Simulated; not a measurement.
# The potential step between two gates: 1T-SnSeTe bilayer, AA

Two oppositely charged gates put a neutral stack in a displacement field D. The voltage between them is D/ε₀ times an electrical distance, shorter than the real one because the stack screens.

**Method.** Plane waves with PAW datasets (the program's set soft_2), PBE-D3(BJ); isolated slab, charged sheets 4 Å from the outer atoms behind model barriers, atoms held. Voltages count from the uncharged case.

```tsv
run	D/ε₀ (V/nm)	step in an electron's potential, upper less lower gate (eV)
run 1	0.000	0.000
run 2	0.543	0.327
run 3	1.086	0.653
run 4	2.171	1.307
run 5	4.343	?
```

**Question.** What value belongs in the row marked “?”, and how far can the other rows tell?

A least-squares line through the 4 rows shown has slope 0.6020 and intercept −0.0001; no row lies more than 0.001 eV off it. The size of the slope, 0.602 nm, is the electrical distance; the sheets are 1.759 nm apart, and screening reaches beyond the outer atoms. At 4.343 it gives 0.6020 × 4.343 + (−0.0001) = 2.614 eV, beyond the rows fitted. Rounding and scatter of the rows alone allow about ±0.003 eV there.

The run itself gives 2.615 eV: a miss of +0.001 eV, or 0.0 % of the value. Screening stays linear to within 1 % over this range.

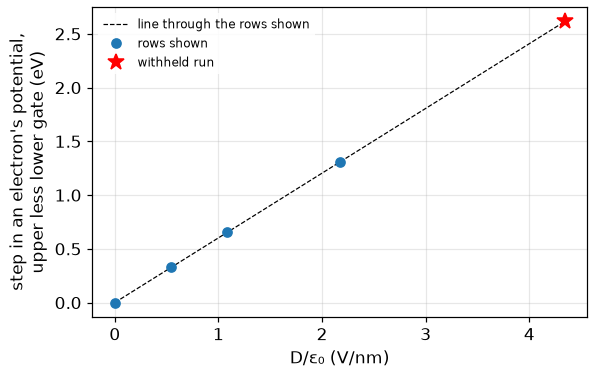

The fit and the withheld run.

Caveats: The gates are model sheets, not atoms. Spin-orbit coupling is left out, which changes the bands of elements this heavy.

Wall times in the study that this comes from, which may hold more runs than are used here (PBE-D3(BJ), SnTeSe, 6 atoms, cutoff 420 eV), all on 4 threads of Intel Xeon Platinum 8488C (Sapphire Rapids), shared host:

| run | k-mesh | runs | wall time |
| --- | --- | --- | --- |
| cell relaxation | 12×12×1 | 1 | 2.5 min |
| SCF, bands and DOS | 24×24×1 | 3 | 82 to 87 s each |
| SCF and bands | 24×24×1 | 2 | 82 s each |

[Logs are printed without paths, hosts, clocks, repeated set-up lines and the standing remarks that a program may print on its own settings, such as how far it seeks lower states.]
